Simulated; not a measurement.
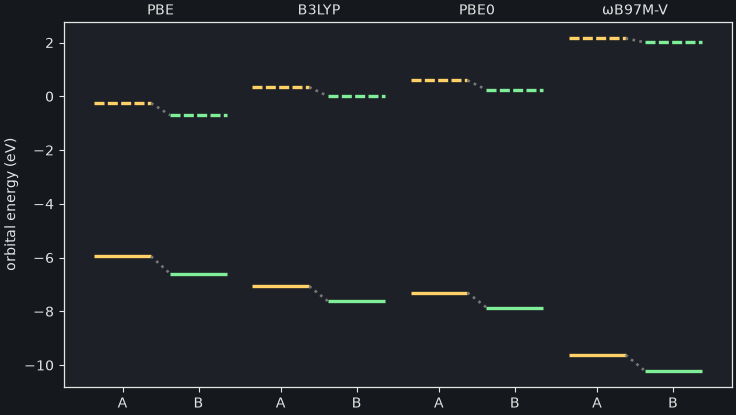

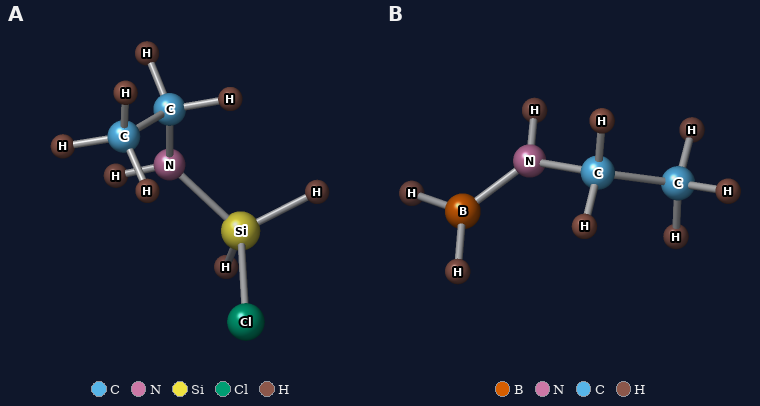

One change: A, C₂H₈ClNSi (SMILES CCN[SiH2]Cl), becomes B, C₂H₈BN (SMILES BNCC). SiH₂Cl (bound through Si) on N is replaced by BH₂. HOMO (solid) and LUMO (dashed) computed in def2-TZVPP at PBE0-D4/def2-TZVP geometries, both minima by their frequencies, gas phase. Empty levels above zero depend strongly on the basis.

**What does the change do to HOMO and LUMO?**

PBE: the HOMO falls by 0.64 eV, the LUMO falls by 0.44 eV, and the separation goes from 5.70 to 5.90 eV. B3LYP: the HOMO falls by 0.56 eV, the LUMO falls by 0.34 eV, and the separation goes from 7.41 to 7.63 eV. PBE0: the HOMO falls by 0.55 eV, the LUMO falls by 0.35 eV, and the separation goes from 7.90 to 8.10 eV. ωB97M-V: the HOMO falls by 0.58 eV, the LUMO falls by 0.15 eV, and the separation goes from 11.78 to 12.21 eV.

**Do the functionals agree on the effect?**

They agree on the direction for both levels; the HOMO shift lies between −0.64 and −0.55 eV and the LUMO shift between −0.44 and −0.15 eV, while the separations themselves differ by up to 6.3 eV between functionals.

Note: one conformer of each flexible molecule.
